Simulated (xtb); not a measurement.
Frequency calculation, with input and output: CH$_{4}$AlNO

- system: CH$_{4}$AlNO, SMILES [NH2][Al]1[CH2][O]1
- method: GFN1-xTB (xtb 6.7.1)

The geometry was optimised with GFN1-xTB.

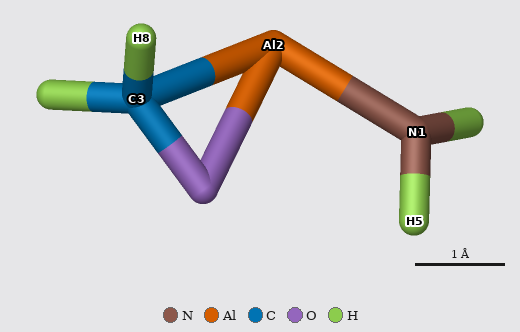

*The structure as given in the input (stick view, seen at a tilt; atoms are numbered from 1 in the order of the input). Sticks mark near contacts.*

## Input file (geom.xyz)
```
8

N     -0.723162     1.645371    -0.411659
Al     0.063385     0.519628     0.884601
C      0.800667    -1.372026     0.263214
O      0.008507    -1.030320    -0.664249
H     -1.226310     1.227713    -1.189859
H     -1.324571     2.385550    -0.056492
H      0.509990    -2.122204     1.015746
H      1.891484    -1.253701     0.158688
```

## File .CHRG
```
0
```

## File .UHF
```
0
```

## File detailed.inp
```
$hess
   sccacc=1
$end
```

Run as:
```bash
xtb geom.xyz -I detailed.inp --hess --gfn 1 > xtb.out 2> xtb.err
```

## What the program printed
```
* xtb version 6.7.1
   ID    Z sym.   atoms
    1    7 N      1
    2   13 Al     2
    3    6 C      3
    4    8 O      4
    5    1 H      5-8

           -------------------------------------------------
          |                Calculation Setup                |
           -------------------------------------------------

          program call               : xtb geom.xyz -I detailed.inp --hess --gfn 1
          coordinate file            : geom.xyz
          omp threads                :                     1

           -------------------------------------------------
          |                 G F N 1 - x T B                 |
           -------------------------------------------------

      * Hamiltonian:
        H0-scaling (s, p, d)           1.850000    2.250000    2.000000
        zeta-weighting                 0.000000
      * Dispersion:
        s8                             2.400000
        a1                             0.630000
        a2                             5.000000
        s9                             0.000000
      * Repulsion:
        kExp                           1.500000
        rExp                           1.000000
      * Coulomb:
        alpha                          2.000000
        third order                    atomic
        anisotropic                    false
      * Halogen bond correction:
        rad-scale                      1.300000
        damping                        0.440000

          ...................................................
          :                      SETUP                      :
          :.................................................:
          :  # basis functions                  30          :
          :  # atomic orbitals                  29          :
          :  # shells                           17          :
          :  # electrons                        22          :
          :  # halogen bonds                     0          :
          :  max. iterations                   250          :
          :  Hamiltonian                  GFN1-xTB          :
          :  restarted?                      false          :
          :  GBSA solvation                  false          :
          :  PC potential                    false          :
          :  electronic temp.          300.0000000     K    :
          :  accuracy                    1.0000000          :
          :  -> integral cutoff          0.2500000E+02      :
          :  -> integral neglect         0.1000000E-07      :
          :  -> SCF convergence          0.1000000E-05 Eh   :
          :  -> wf. convergence          0.2000000E-04 e    :
          :  Broyden damping             0.4000000          :
          :  net charge                          0          :
          :  unpaired electrons                  0          :
          ...................................................

 iter      E             dE          RMSdq      gap      omega  full diag
   1    -13.4368407 -0.134368E+02  0.669E+00    2.98       0.0  T
   2    -13.5009916 -0.641509E-01  0.448E+00    1.52       1.0  T
   3    -13.5141296 -0.131381E-01  0.280E+00    3.07       1.0  T
   4    -13.5506951 -0.365655E-01  0.628E-01    1.97       1.0  T
   5    -13.5516842 -0.989082E-03  0.740E-02    2.02       1.0  T
   6    -13.5517086 -0.243798E-04  0.307E-02    2.04       1.2  T
   7    -13.5517086  0.147537E-08  0.123E-02    2.04       2.9  T
   8    -13.5517087 -0.134729E-06  0.765E-03    2.03       4.6  T
   9    -13.5517093 -0.567466E-06  0.902E-04    2.04      39.2  T
  10    -13.5517093 -0.903452E-08  0.257E-04    2.04     137.8  T
  11    -13.5517093 -0.848491E-09  0.269E-05    2.04    1316.2  T
  12    -13.5517093 -0.996003E-11  0.836E-06    2.04    4228.9  T

   *** convergence criteria satisfied after 12 iterations ***

         #    Occupation            Energy/Eh            Energy/eV
      -------------------------------------------------------------
         1        2.0000           -0.7769303             -21.1413
       ...           ...                  ...                  ...
         5        2.0000           -0.5714160             -15.5490
         6        2.0000           -0.5641686             -15.3518
         7        2.0000           -0.5075850             -13.8121
         8        2.0000           -0.4784652             -13.0197
         9        2.0000           -0.4501727             -12.2498
        10        2.0000           -0.4091247             -11.1328
        11        2.0000           -0.3737980             -10.1716 (HOMO)
        12                         -0.2989865              -8.1358 (LUMO)
        13                         -0.1470329              -4.0010
        14                         -0.1365030              -3.7144
        15                         -0.0998134              -2.7161
        16                         -0.0851055              -2.3158
       ...                                ...                  ...
        29                          0.7948308              21.6284
      -------------------------------------------------------------
                  HL-Gap            0.0748114 Eh            2.0357 eV
             Fermi-level           -0.3363922 Eh           -9.1537 eV

 SCC (total)                   0 d,  0 h,  0 min,  0.007 sec
 SCC setup                      ...        0 min,  0.000 sec (  1.937%)
 Dispersion                     ...        0 min,  0.000 sec (  0.525%)
 classical contributions        ...        0 min,  0.000 sec (  0.190%)
 integral evaluation            ...        0 min,  0.002 sec ( 23.617%)
 iterations                     ...        0 min,  0.002 sec ( 30.569%)
 molecular gradient             ...        0 min,  0.003 sec ( 40.879%)
 printout                       ...        0 min,  0.000 sec (  2.129%)

         :::::::::::::::::::::::::::::::::::::::::::::::::::::
         ::                     SUMMARY                     ::
         :::::::::::::::::::::::::::::::::::::::::::::::::::::
         :: total energy             -13.455119951705 Eh    ::
         :: gradient norm              0.000023594137 Eh/a0 ::
         :: HOMO-LUMO gap              2.035722189400 eV    ::
         ::.................................................::
         :: SCC energy               -13.551709285724 Eh    ::
         :: -> electrostatic           0.071932065723 Eh    ::
         :: repulsion energy           0.098397650719 Eh    ::
         :: dispersion energy         -0.001808316701 Eh    ::
         :: halogen bond corr.         0.000000000000 Eh    ::
         :: add. restraining           0.000000000000 Eh    ::
         :: total charge              -0.000000000000 e     ::
         :::::::::::::::::::::::::::::::::::::::::::::::::::::

           -------------------------------------------------
          |                Numerical Hessian                |
           -------------------------------------------------
step length          :   0.00500
SCC accuracy         :   1.00000
Hessian scale factor :   1.00000
frozen atoms in %    :   0.00000    0
RMS gradient         :   0.00002
estimated CPU  time      0.00 min

writing file <hessian>.

 projected vibrational frequencies (cm⁻¹)
eigval :       -0.00    -0.00    -0.00     0.00     0.00     0.00
eigval :       91.89   178.76   230.04   237.98   323.61   451.61
eigval :      509.51   525.94   582.30   917.34  1200.24  1378.82
eigval :     1493.20  1512.36  2863.60  2878.68  3344.55  3409.95
           -------------------------------------------------
          |                Property Printout                |
           -------------------------------------------------

    * Orbital Energies and Occupations

         #    Occupation            Energy/Eh            Energy/eV
      -------------------------------------------------------------
         1        2.0000           -0.7769302             -21.1413
         2        2.0000           -0.7085188             -19.2798
         3        2.0000           -0.6497792             -17.6814
         4        2.0000           -0.5973323             -16.2542
         5        2.0000           -0.5714159             -15.5490
         6        2.0000           -0.5641686             -15.3518
         7        2.0000           -0.5075850             -13.8121
         8        2.0000           -0.4784652             -13.0197
         9        2.0000           -0.4501726             -12.2498
        10        2.0000           -0.4091247             -11.1328
        11        2.0000           -0.3737979             -10.1716 (HOMO)
        12                         -0.2989865              -8.1358 (LUMO)
        13                         -0.1470328              -4.0010
        14                         -0.1365030              -3.7144
        15                         -0.0998134              -2.7161
        16                         -0.0851055              -2.3158
        17                         -0.0659466              -1.7945
        18                         -0.0514011              -1.3987
        19                          0.0093866               0.2554
        20                          0.0431685               1.1747
        21                          0.0682944               1.8584
        22                          0.1589829               4.3261
       ...                                ...                  ...
        29                          0.7948308              21.6284
      -------------------------------------------------------------
                  HL-Gap            0.0748115 Eh            2.0357 eV
             Fermi-level           -0.3363922 Eh           -9.1537 eV

  Mulliken/CM5 charges         n(s)   n(p)   n(d)
     1N    -0.55457 -0.95721   1.459  4.095  0.000
     2Al    0.27885  0.27801   1.709  0.765  0.248
     3C     0.30820  0.26760   1.008  2.684  0.000
     4O    -0.48292 -0.54172   1.689  4.794  0.000
     5H     0.21537  0.40569   0.785  0.000  0.000
     6H     0.19186  0.37964   0.808  0.000  0.000
     7H     0.01959  0.08179   0.980  0.000  0.000
     8H     0.02362  0.08621   0.976  0.000  0.000

Wiberg/Mayer (AO) data.
largest (>0.10) Wiberg bond orders for each atom

 ---------------------------------------------------------------------------
     #   Z sym  total        # sym  WBO       # sym  WBO       # sym  WBO
 ---------------------------------------------------------------------------
     1   7 N    3.113 --     2 Al   0.999     6 H    0.920     5 H    0.913
                             3 C    0.206
     2  13 Al   2.063 --     1 N    0.999     4 O    0.517     3 C    0.427
     3   6 C    3.928 --     4 O    1.412     7 H    0.937     8 H    0.934
                             2 Al   0.427     1 N    0.206
     4   8 O    2.094 --     3 C    1.412     2 Al   0.517
     5   1 H    0.955 --     1 N    0.913
     6   1 H    0.964 --     1 N    0.920
     7   1 H    1.023 --     3 C    0.937
     8   1 H    1.022 --     3 C    0.934
 ---------------------------------------------------------------------------

Topologies differ in total number of bonds
Writing topology from bond orders to xtbtopo.mol

 dipole moment from electron density (au)
     X       Y       Z
   0.2648  -0.2285   1.4343  total (Debye):    3.753

           -------------------------------------------------
          |               Frequency Printout                |
           -------------------------------------------------
 projected vibrational frequencies (cm⁻¹)
eigval :       -0.00    -0.00    -0.00     0.00     0.00     0.00
eigval :       91.89   178.76   230.04   237.98   323.61   451.61
eigval :      509.51   525.94   582.30   917.34  1200.24  1378.82
eigval :     1493.20  1512.36  2863.60  2878.68  3344.55  3409.95
 reduced masses (amu)
   1: 14.23   2: 17.84   3: 18.72   4: 17.76   5: 18.59   6: 11.61   7: 12.19   8: 13.81
   9:  7.41  10: 15.71  11: 12.05  12:  4.19  13:  3.33  14:  1.97  15: 17.32  16:  3.96
  17:  4.13  18:  9.63  19:  3.29  20:  4.27  21:  2.03  22:  1.42  23:  1.60  24:  2.05
 IR intensities (km·mol⁻¹)
   1:  4.99   2:  0.47   3:  5.97   4:  1.06   5:  0.55   6:  5.88   7: 21.54   8: 22.09
Molecule has no symmetry elements
It seems to be the C1 point group
   9: 79.29  10: 14.46  11: 49.07  12:213.73  13:118.10  14: 24.29  15:131.57  16:258.50
  17: 18.08  18:395.81  19: 97.66  20: 75.95  21: 73.73  22: 67.73  23:  7.16  24:  7.04
 Raman intensities (Ä⁴*amu⁻¹)
   1:  0.00   2:  0.00   3:  0.00   4:  0.00   5:  0.00   6:  0.00   7:  0.00   8:  0.00
   9:  0.00  10:  0.00  11:  0.00  12:  0.00  13:  0.00  14:  0.00  15:  0.00  16:  0.00
  17:  0.00  18:  0.00  19:  0.00  20:  0.00  21:  0.00  22:  0.00  23:  0.00  24:  0.00
 output can be read by thermo (or use thermo option).
 writing <g98.out> molden fake output.
 recommended (thermochemical) frequency scaling factor: 1.0
           -------------------------------------------------
          |             Thermodynamic Functions             |
           -------------------------------------------------

c1  symmetry found (for desy threshold:  0.10E+00) used in thermo

          ...................................................
          :                      SETUP                      :
          :.................................................:
          :  # frequencies                          18      :
          :  # imaginary freq.                       0      :
          :  linear?                             false      :
          :  only rotor calc.                    false      :
          :  symmetry                               c1      :
          :  rotational number                       1      :
          :  scaling factor                  1.0000000      :
          :  rotor cutoff                   50.0000000 cm⁻¹ :
          :  imag. cutoff                  -20.0000000 cm⁻¹ :
          :.................................................:

    mode    ω/cm⁻¹     T·S(HO)/kcal·mol⁻¹    T·S(FR)/kcal·mol⁻¹   T·S(vib)
   ------------------------------------------------------------------------
       1     91.89    -1.07916 ( 91.94%)    -0.87575 (  8.06%)    -1.06276
       2    178.76    -0.69807 ( 99.39%)    -0.67886 (  0.61%)    -0.69795
       3    230.04    -0.56010 ( 99.78%)    -0.60420 (  0.22%)    -0.56020
       4    237.98    -0.54201 ( 99.81%)    -0.59415 (  0.19%)    -0.54211
   ------------------------------------------------------------------------

   temp. (K)  partition function   enthalpy   heat capacity  entropy
                                   cal/mol     cal/K/mol   cal/K/mol   J/K/mol
 298.15  VIB   19.4                 2319.078     14.736     13.613
         ROT  0.631E+05              888.752      2.981     24.945
         INT  0.122E+07             3207.830     17.717     38.558
         TR   0.604E+27             1481.254      4.968     38.764
         TOT                        4689.0843    22.6850    77.3213   323.5122

       T/K    H(0)-H(T)+PV         H(T)/Eh          T*S/Eh         G(T)/Eh
   ------------------------------------------------------------------------
    298.15    0.747253E-02    0.578893E-01    0.367378E-01    0.211514E-01
   ------------------------------------------------------------------------

         :::::::::::::::::::::::::::::::::::::::::::::::::::::
         ::                  THERMODYNAMIC                  ::
         :::::::::::::::::::::::::::::::::::::::::::::::::::::
         :: total free energy         -13.433968512448 Eh   ::
         ::.................................................::
         :: total energy              -13.455119951706 Eh   ::
         :: zero point energy           0.050416736249 Eh   ::
         :: G(RRHO) w/o ZPVE           -0.029265296991 Eh   ::
         :: G(RRHO) contrib.            0.021151439258 Eh   ::
         :::::::::::::::::::::::::::::::::::::::::::::::::::::

           -------------------------------------------------
          | TOTAL ENERGY              -13.455119951706 Eh   |
          | TOTAL ENTHALPY            -13.397230683949 Eh   |
          | TOTAL FREE ENERGY         -13.433968512448 Eh   |
          | GRADIENT NORM               0.000023566536 Eh/α |
          | HOMO-LUMO GAP               2.035723934246 eV   |
           -------------------------------------------------

------------------------------------------------------------------------
------------------------------------------------------------------------
 total:
 *  cpu-time:     0 d,  0 h,  0 min,  0.267 sec
 * ratio c/w:     0.998 speedup
 SCF:
 *  cpu-time:     0 d,  0 h,  0 min,  0.007 sec
 * ratio c/w:     1.000 speedup
 analytical hessian:
 *  cpu-time:     0 d,  0 h,  0 min,  0.253 sec
 * ratio c/w:     0.998 speedup
```

## File vibspectrum
```
$vibrational spectrum
#  mode     symmetry     wave number   IR intensity    selection rules
#                         cm**(-1)      (km*mol⁻¹)        IR
     1                      -0.00         0.00000          -
     2                      -0.00         0.00000          -
     3                      -0.00         0.00000          -
     4                       0.00         0.00000          -
     5                       0.00         0.00000          -
     6                       0.00         0.00000          -
     7        a             91.89        21.54159         YES
     8        a            178.76        22.09358         YES
     9        a            230.04        79.28786         YES
    10        a            237.98        14.46308         YES
    11        a            323.61        49.06877         YES
    12        a            451.61       213.72911         YES
    13        a            509.51       118.10162         YES
    14        a            525.94        24.29004         YES
    15        a            582.30       131.57442         YES
    16        a            917.34       258.50453         YES
    17        a           1200.24        18.07737         YES
    18        a           1378.82       395.80619         YES
    19        a           1493.20        97.66175         YES
    20        a           1512.36        75.94667         YES
    21        a           2863.60        73.73004         YES
    22        a           2878.68        67.72542         YES
    23        a           3344.55         7.15510         YES
    24        a           3409.95         7.03804         YES
$end
```

## Standard error
```
normal termination of xtb
```

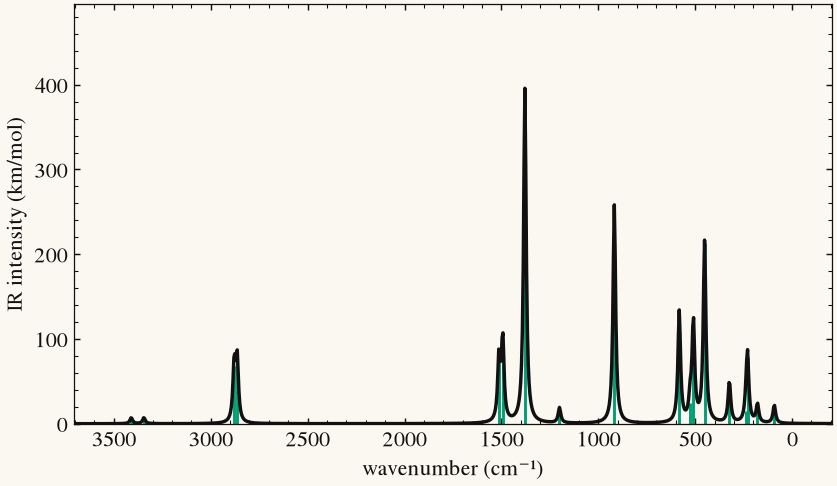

*Harmonic infrared spectrum, unscaled: sticks (degenerate modes added up, dark ones marked on the axis) with a Lorentzian envelope of 16 cm⁻¹ full width, scaled to the tallest stick.*

18 modes from 92 to 3410 cm⁻¹, none imaginary. The strongest line is at 1379 cm⁻¹ (396 km/mol).

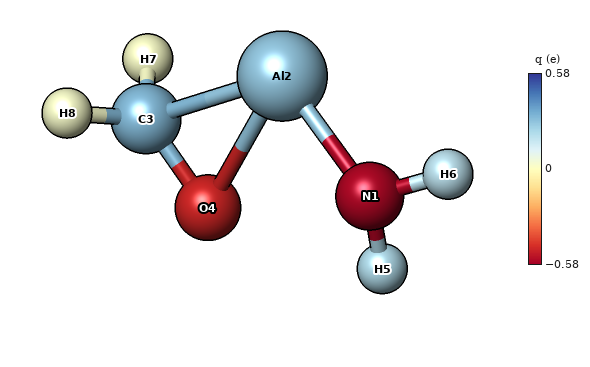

*Mulliken charges, as the colour of each atom (ball-and-stick view, seen at a tilt; atoms are numbered from 1 in the order of the input).*

By element: N −0.55, Al +0.28, C +0.31, O −0.48 and H +0.02 to +0.22 e.

## Summary

```csv
quantity,value
outcome,converged
electrons treated,22
total energy,−13.455120 hartree
dispersion energy,−0.001808 hartree
basis functions,30
HOMO,−10.17 eV
LUMO,−8.14 eV
zero-point energy,0.050417 hartree
dipole moment,3.75 D
"wavenumbers, lowest and highest",92 and 3410 cm⁻¹
hardware,"1 thread of Intel Xeon @ 2.70GHz, 189 GiB of memory available, shared host"
peak memory,0.071 GiB
```

## Notes

Settings chosen away from the usual ones: method = gfn1-xtb; task = frequencies; x = {"hess_scc_accuracy": 1}; geo = {"prev": "A"}.
